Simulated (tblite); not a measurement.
C$_{5}$H$_{8}$OSi: geometry relaxation (part 1 of 2)

- system: C$_{5}$H$_{8}$OSi
- method: GFN2-xTB geometry optimisation, gas phase (tblite 0.8.0)

It belongs to a series of runs on one base structure; here: H on C replaced by CH3.

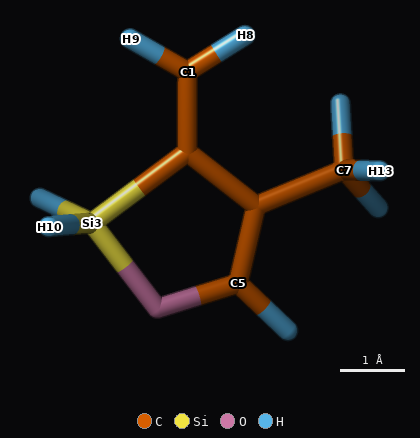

The structure as given in the input (stick view, seen at a tilt; atoms are numbered from 1 in the order of the input). Bond lengths as drawn: C–C 1.28 to 1.52 Å, C–H 1.08 to 1.13 Å, C–O 1.36 Å, C–Si 1.89 Å, H–Si 1.45 to 1.46 Å and O–Si 1.73 Å.

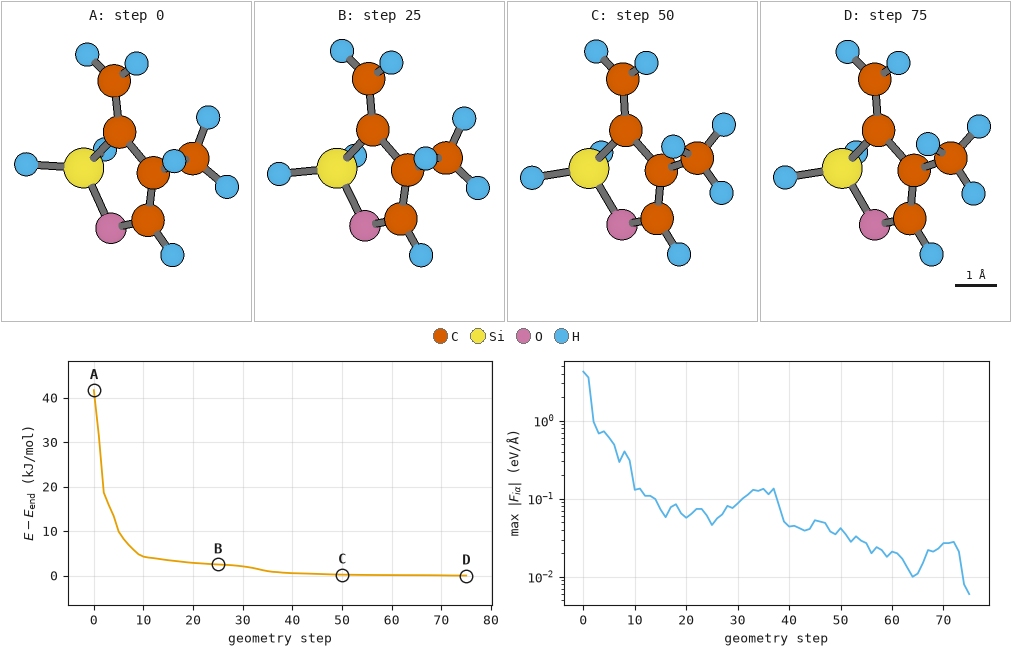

Frames of the relaxation (ball-and-stick view, seen at a tilt) above the curves, on which the letters mark them (steps are counted from 0).

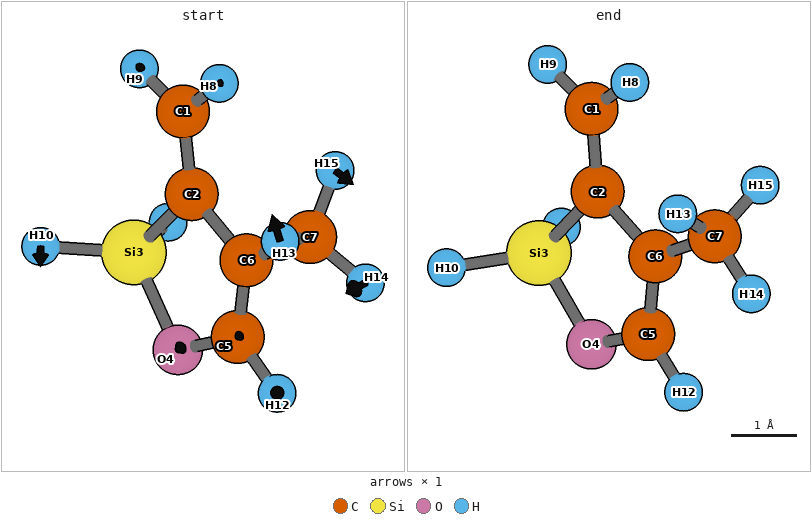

Before (left) and after (right) the relaxation, at one scale (ball-and-stick view, seen at a tilt). The black arrows give the displacements, at true length. H14 moves most after the best rigid fit: 0.52 Å. By element the largest moves are H 0.52 Å, O 0.22 Å, C 0.14 Å, Si 0.03 Å. Among the contacts that change: Si3–O4 1.733 → 1.658 Å, C5–C6 1.276 → 1.337 Å, C5–H12 1.129 → 1.079 Å, C6–C7 1.518 → 1.493 Å. Among the angles that change: O4–C5–H12 120.3° → 114.2°, O4–Si3–H10 114.2° → 108.2°, C2–Si3–H11 109.1° → 115.0°. Over 75 geometry steps the energy falls by 41.7 kJ/mol. Largest force component: 4.2 eV/Å at the start, 0.006 eV/Å at the end. (Atoms are counted from 1 in the order of the input.)

These pictures come from the run below.

## Input file
```
{"job": {"kind": "relax", "xc": "GFN2-xTB", "basis": "xTB"}, "charge": 0, "multiplicity": 1}
C      0.523900     1.818300     0.297600
C      0.537600     0.511400     0.119700
Si     2.048000    -0.612800     0.226700
O      1.084100    -1.946500    -0.316000
C     -0.228800    -1.615100    -0.368500
C     -0.548500    -0.395800    -0.167200
C     -1.977700     0.114300    -0.216400
H     -0.391000     2.381300     0.228900
H      1.423700     2.373200     0.518400
H      3.072100    -0.202100    -0.706900
H      2.471300    -0.712700     1.616500
H     -1.004700    -2.398700    -0.611600
H     -2.245500     0.472600    -1.213200
H     -2.655600    -0.714700     0.060100
H     -2.113300     0.935100     0.510000
```

The first line tells a small driver script what to run in tblite; the rest is the geometry in Å.

Launched with:
```bash
OMP_NUM_THREADS=1 python <driver script> task.json out
```

## Log
```
step      E/eV     max force
  0    -559.58577    5.014
  1    -559.69112    3.652
  2    -559.82460    0.976
  3    -559.85341    0.691
  4    -559.87926    0.764
  5    -559.91548    0.616
  6    -559.93267    0.521
  7    -559.94625    0.339
  8    -559.95790    0.406
  9    -559.96842    0.315
 10    -559.97394    0.147
 11    -559.97610    0.140
 12    -559.97736    0.113
 13    -559.97897    0.131
 14    -559.98071    0.116
 15    -559.98228    0.096
 16    -559.98357    0.084
 17    -559.98481    0.102
 18    -559.98616    0.111
 19    -559.98747    0.083
 20    -559.98848    0.065
 21    -559.98925    0.068
 22    -559.99000    0.080
 23    -559.99084    0.084
 24    -559.99163    0.070
 25    -559.99223    0.058
 26    -559.99273    0.068
 27    -559.99333    0.086
 28    -559.99415    0.096
 29    -559.99524    0.089
 30    -559.99660    0.117
 31    -559.99823    0.111
 32    -560.00022    0.118
 33    -560.00272    0.138
 34    -560.00543    0.126
 35    -560.00768    0.137
 36    -560.00931    0.116
 37    -560.01003    0.143
 38    -560.01121    0.100
 39    -560.01189    0.056
 40    -560.01253    0.047
 41    -560.01280    0.046
 42    -560.01312    0.044
 43    -560.01344    0.041
 44    -560.01384    0.056
 45    -560.01421    0.068
 46    -560.01461    0.058
 47    -560.01503    0.053
 48    -560.01543    0.043
 49    -560.01573    0.040
 50    -560.01592    0.045
 51    -560.01607    0.036
 52    -560.01623    0.030
 53    -560.01638    0.040
 54    -560.01652    0.032
 55    -560.01664    0.027
 56    -560.01672    0.024
 57    -560.01681    0.025
 58    -560.01688    0.024
 59    -560.01693    0.020
 60    -560.01698    0.022
 61    -560.01704    0.022
 62    -560.01711    0.017
 63    -560.01714    0.013
 64    -560.01717    0.012
 65    -560.01719    0.014
 66    -560.01723    0.017
 67    -560.01728    0.025
 68    -560.01735    0.026
 69    -560.01744    0.024
 70    -560.01757    0.029
 71    -560.01775    0.031
 72    -560.01790    0.032
 73    -560.01799    0.023
 74    -560.01803    0.010
 75    -560.01804    0.009
```

## Trajectory as extended XYZ (Å, eV, eV/Å), 15 of the 76 frames kept, from step=0 to step=75
```
15
Properties=species:S:1:pos:R:3:forces:R:3 step=0 energy=-559.58577
C     0.5239    1.8183    0.2976   -0.3110   0.6210   0.0520
C     0.5376    0.5114    0.1197    0.9990  -0.4840   0.1730
Si    2.0480   -0.6128    0.2267   -1.0400  -0.7030  -0.3920
O     1.0841   -1.9465   -0.3160    1.2010   0.2270   0.4730
C    -0.2288   -1.6151   -0.3685    0.0890  -3.7540  -0.8220
C    -0.5485   -0.3958   -0.1672   -2.6270   4.2500   0.4250
C    -1.9777    0.1143   -0.2164   -0.0710  -0.3060   0.4910
H    -0.3910    2.3813    0.2289   -0.0470   0.2220   0.0060
H     1.4237    2.3732    0.5184   -0.1330  -0.0720  -0.0490
H     3.0721   -0.2021   -0.7069    0.1670  -0.2730  -0.2080
H     2.4713   -0.7127    1.6165    0.0820  -0.3120   0.0130
H    -1.0047   -2.3987   -0.6116    1.3450   0.5390   0.2720
H    -2.2455    0.4726   -1.2132    0.0890  -0.0240   0.1650
H    -2.6556   -0.7147    0.0601    0.2200   0.4870  -0.2040
H    -2.1133    0.9351    0.5100    0.0360  -0.4180  -0.3930
15
Properties=species:S:1:pos:R:3:forces:R:3 step=5 energy=-559.91548
C     0.5087    1.8352    0.3002   -0.0520   0.2480   0.0330
C     0.5440    0.5207    0.1313    0.0840  -0.1000  -0.0020
Si    2.0186   -0.6561    0.2073    0.1630   0.5630   0.1800
O     1.1136   -1.9393   -0.2809   -0.1500  -0.1250  -0.0290
C    -0.2135   -1.6012   -0.3724    0.0710  -0.6080  -0.0660
C    -0.5887   -0.3467   -0.1676   -0.0430   0.4280   0.1270
C    -2.0035    0.1201   -0.2077    0.1430  -0.0510   0.0110
H    -0.4022    2.4107    0.2292    0.0380   0.0350   0.0080
H     1.4129    2.3795    0.5151   -0.0620   0.0650  -0.0040
H     3.0692   -0.2545   -0.7173   -0.0050  -0.2580  -0.1100
H     2.4741   -0.7589    1.5933    0.0310  -0.2410  -0.0470
H    -0.8879   -2.4122   -0.6009    0.1690  -0.1300  -0.0270
H    -2.2496    0.4779   -1.2005   -0.1110   0.1150  -0.1550
H    -2.6676   -0.6962    0.0494   -0.1480  -0.0520  -0.0110
H    -2.1326    0.9290    0.4996   -0.1270   0.1110   0.0900
15
Properties=species:S:1:pos:R:3:forces:R:3 step=11 energy=-559.97610
C     0.4955    1.8636    0.3045   -0.0400  -0.0140  -0.0110
C     0.5346    0.5431    0.1397   -0.0100  -0.0380   0.0230
Si    2.0281   -0.6064    0.2209    0.0410  -0.0450   0.0140
O     1.1296   -1.9148   -0.2532   -0.0370   0.0090  -0.0200
C    -0.1968   -1.6094   -0.3609    0.0100   0.0150   0.0300
C    -0.5922   -0.3460   -0.1582   -0.0280   0.0630   0.0050
C    -2.0119    0.1275   -0.2108    0.0150  -0.0360  -0.0100
H    -0.4118    2.4413    0.2308   -0.0290   0.0170   0.0020
H     1.3985    2.4127    0.5154   -0.0620   0.0290  -0.0060
H     3.0734   -0.3469   -0.7583   -0.0080  -0.0570  -0.0240
H     2.4928   -0.8444    1.5839    0.0610  -0.0160   0.0020
H    -0.8145   -2.4623   -0.6077   -0.0070   0.1350   0.0380
H    -2.2680    0.5000   -1.2036    0.0550   0.0080   0.0090
H    -2.6918   -0.6852    0.0335   -0.0030  -0.0260  -0.0390
H    -2.1698    0.9354    0.5020    0.0410  -0.0430  -0.0120
15
Properties=species:S:1:pos:R:3:forces:R:3 step=16 energy=-559.98357
C     0.4822    1.8671    0.3038    0.0150   0.0380   0.0290
C     0.5360    0.5455    0.1504    0.0190   0.0500   0.0090
Si    2.0365   -0.6067    0.2273   -0.0340  -0.0310  -0.0260
O     1.1289   -1.9085   -0.2533    0.0220  -0.0250   0.0430
C    -0.1938   -1.6001   -0.3493   -0.0040   0.0130  -0.0280
C    -0.5901   -0.3385   -0.1514    0.0340  -0.0470   0.0240
C    -2.0106    0.1217   -0.2148    0.0120   0.0420   0.0030
H    -0.4252    2.4454    0.2303   -0.0580  -0.0560  -0.0220
H     1.3750    2.4292    0.5138    0.0340   0.0450   0.0130
H     3.0717   -0.3829   -0.7747   -0.0300  -0.0130   0.0250
H     2.5202   -0.8639    1.5838    0.0170   0.0230  -0.0570
H    -0.8231   -2.4373   -0.5994   -0.0500  -0.0560   0.0020
H    -2.2523    0.5074   -1.2057    0.0230   0.0000  -0.0050
H    -2.6942   -0.6939    0.0146    0.0520   0.0160  -0.0460
H    -2.1656    0.9234    0.5028   -0.0530   0.0000   0.0350
15
Properties=species:S:1:pos:R:3:forces:R:3 step=21 energy=-559.98925
C     0.4754    1.8776    0.3108    0.0080  -0.0420  -0.0140
C     0.5432    0.5548    0.1614    0.0220  -0.0360  -0.0120
Si    2.0348   -0.6127    0.2261    0.0130   0.0240  -0.0060
O     1.1246   -1.9156   -0.2414   -0.0370  -0.0110   0.0190
C    -0.1949   -1.5966   -0.3458   -0.0280  -0.0130   0.0490
C    -0.5816   -0.3338   -0.1395   -0.0050   0.0390  -0.0130
C    -2.0011    0.1269   -0.2167   -0.0050   0.0020  -0.0040
H    -0.4499    2.4290    0.2244    0.0510  -0.0280   0.0160
H     1.3605    2.4580    0.5163   -0.0580  -0.0050   0.0010
H     3.0627   -0.4142   -0.7836    0.0150   0.0280  -0.0420
H     2.5492   -0.8707    1.5671    0.0030   0.0140   0.0180
H    -0.8394   -2.4269   -0.5897    0.0290  -0.0130  -0.0010
H    -2.2287    0.5174   -1.2084    0.0240   0.0640   0.0000
H    -2.6798   -0.6981   -0.0160   -0.0050  -0.0250  -0.0090
H    -2.1794    0.9129    0.5132   -0.0260   0.0030  -0.0030
15
Properties=species:S:1:pos:R:3:forces:R:3 step=27 energy=-559.99333
C     0.4737    1.8722    0.3117   -0.0100   0.0050   0.0020
C     0.5546    0.5513    0.1626   -0.0630  -0.0160  -0.0070
Si    2.0422   -0.6187    0.2200    0.0000   0.0000   0.0020
O     1.1160   -1.9220   -0.2180   -0.0040  -0.0060   0.0120
C    -0.2024   -1.5969   -0.3260    0.0260  -0.0230  -0.0080
C    -0.5789   -0.3288   -0.1328   -0.0270  -0.0160  -0.0100
C    -1.9986    0.1347   -0.2214    0.0350  -0.0120  -0.0050
H    -0.4595    2.4057    0.2258   -0.0320   0.0130   0.0080
H     1.3391    2.4759    0.5209    0.0560  -0.0200   0.0010
H     3.0572   -0.4240   -0.8064   -0.0140   0.0100  -0.0160
H     2.5708   -0.8663    1.5580    0.0060   0.0140   0.0010
H    -0.8445   -2.4275   -0.5796    0.0230   0.0290   0.0440
H    -2.2032    0.5534   -1.2082   -0.0050   0.0030   0.0410
H    -2.6699   -0.7051   -0.0504   -0.0120   0.0610  -0.0590
H    -2.2011    0.9038    0.5220    0.0190  -0.0430  -0.0060
```

Run time: the GFN2-xTB geometry optimisation behind this (15 atoms in its input) took 0.31 s (wall time) on one thread of AMD EPYC 9R45, with a peak memory of 0.18 GiB. The host was shared with other jobs.
